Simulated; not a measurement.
## Run report: Ag, single-point calculation

- system: Ag (1 atom in the cell)
- method: DFT, PBE, plane waves, PAW

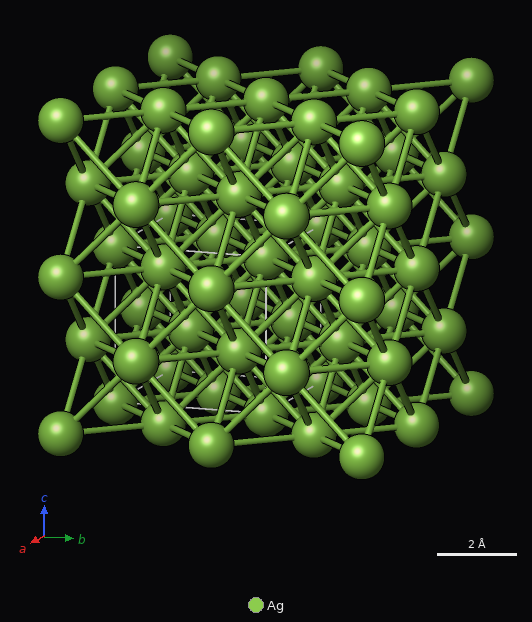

**Figure 1.** The input geometry (ball-and-stick view of the cell 4 times as large as that of the calculation, set on its symmetry axes, repeated 2 × 2 × 2, seen slightly off an axis). An atom can appear more than once, as a periodic image. Near neighbours in the periodic cell (some may lie outside the picture): Ag has 12 Ag at 2.89 Å.

Input:
```yaml
crystal:
  lattice:
    - [0.0, 2.0450007074, 2.0450007074]
    - [2.0450007074, 0.0, 2.0450007074]
    - [2.0450007074, 2.0450007074, 0.0]
  atoms:
    - { symbol: Ag, position: [0.0, 0.0, 0.0] }
basis:
  ecutwfc: 420
  ecutrho_ratio: 4
kpoints:
  mp_grid: { grid: [14, 14, 14] }
hamiltonian:
  xc: pbe
scf:
  max_iter: 80
output:
  forces: true
  stress: true
```

Run as:
```bash
dft run input.yaml --threads 4 --pin off --max-ram 9216MiB --backend cpu --events-out ev --progress --plain --runs-dir out
```

Output:
```
Error: YAML parse error: `scf.occupations.method` is required: fixed only where the cell keeps a band gap throughout the run, explicit beside scf.occupations.values (under evaluate: without them), else a smearing such as fermi_dirac (scf.occupations.width is optional; its entry in the input reference gives the default)
```

Outcome:

```json
{"quantity": "outcome", "value": "refused by the program"}
{"quantity": "space group (tolerance 0.01 Å)", "value": "Fm-3m (225)"}
{"quantity": "hardware", "value": "4 threads of Arm Neoverse V1, 112 GiB of memory available, shared host"}
```

A setting was made wrong on purpose: no occupation method (`scf.occupations`). The program refused the input: “YAML parse error: `scf.occupations.method` is required: fixed only where the cell keeps a band gap throughout the run, explicit beside scf.occupations.values (under evaluate: without them), else a smearing such as fermi_dirac (scf.occupations.width is optional; its entry in the input reference gives the default)”

Time and hardware: the run behind this lasted 0.02 s of wall time on 4 threads of Arm Neoverse V1. The machine was shared, so the time is rough. The program was a development build.
